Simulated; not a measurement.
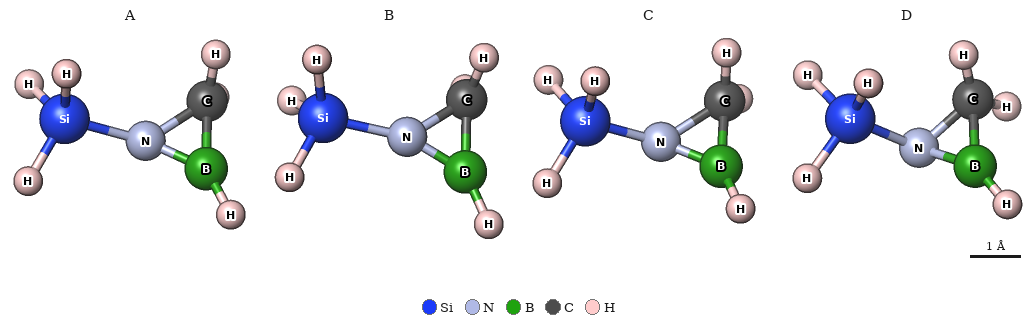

4 geometries from one relaxation of CH₆BNSi, in shuffled order. Style: ball-and-stick. Shown at a tilt.

The run prepares an end point of a later path (hydrogen shift) calculation, from a guessed geometry.

Computed with UKS B3LYP-D4/cc-pVDZ. Set-up: collinear spin; force threshold 0.02 eV/Å; at most 50 steps.

Q: Put them in the order of the run, from the start to the converged end.

A: D, C, A, B. They are steps 0, 3, 5, 14, at +1.460 eV, +0.202 eV, +0.057 eV relative to the last. An H atom moves most after the best rigid fit: 0.86 Å. By element the largest moves are H 0.86 Å, N 0.84 Å, B 0.29 Å, C 0.25 Å, Si 0.19 Å. Near-neighbour distances that change, for instance: B–Si 2.689 → 3.072 Å, B–N 1.558 → 1.366 Å, H–Si 1.436 → 1.496 Å, C–H 1.039 → 1.099 Å. Among the angles between lasting bonds that change: Si–N–B 105.9° → 160.0°, Si–N–C 107.2° → 135.1°, B–C–H 107.3° → 121.9°. After 13 accepted moves (14 points after the start) the energy has fallen by 1.460 eV. The largest force component goes from 4.3 to 0.0071 eV/Å. The line search rejected the trial step at point 8 of the run. The run took 42 s on 2 threads of Intel(R) Xeon(R) Platinum 8488C (Sapphire Rapids) (shared host), peak memory 0.27 GiB.
